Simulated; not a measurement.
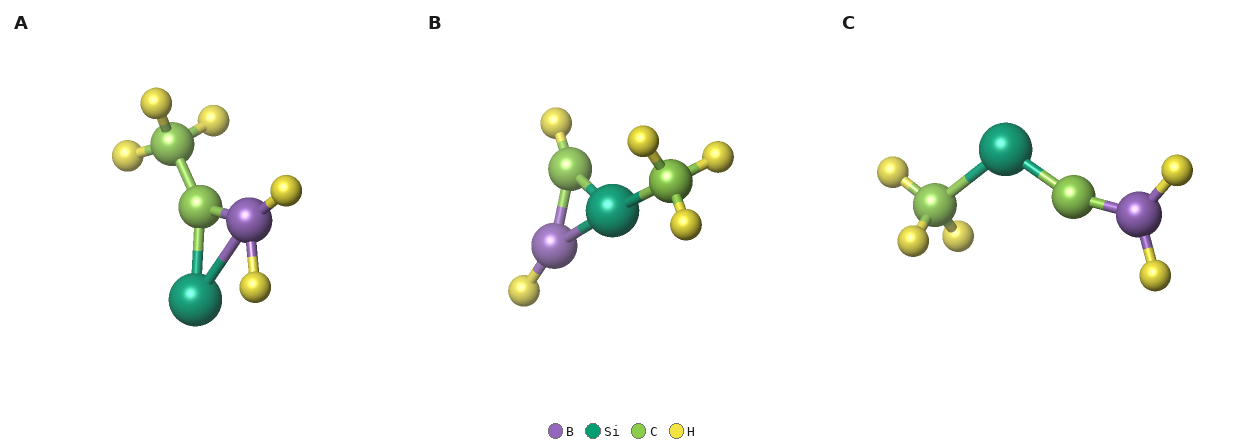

3 stationary structures of one formula. Geometries: PBE0-D4/def2-TZVP. Electronic energies: RHF-CCSD(T) (frozen core)/def2-TZVPP, without zero-point energy. No frequency run is at hand to confirm each as a minimum. Each is one conformer, not always the lowest.

> Which is lowest in energy, and by how much?

A is lowest; B lies 51.0 kJ/mol above it, C lies 170.2 kJ/mol above it.

Timing: 3 timed runs behind this (CCSD(T)/def2-TZVPP; inputs of 9 atoms) took 44 to 64 s of wall time each, on 2 threads of Arm Neoverse V2. The hosts were shared, so the times are rough. The program was a development build.
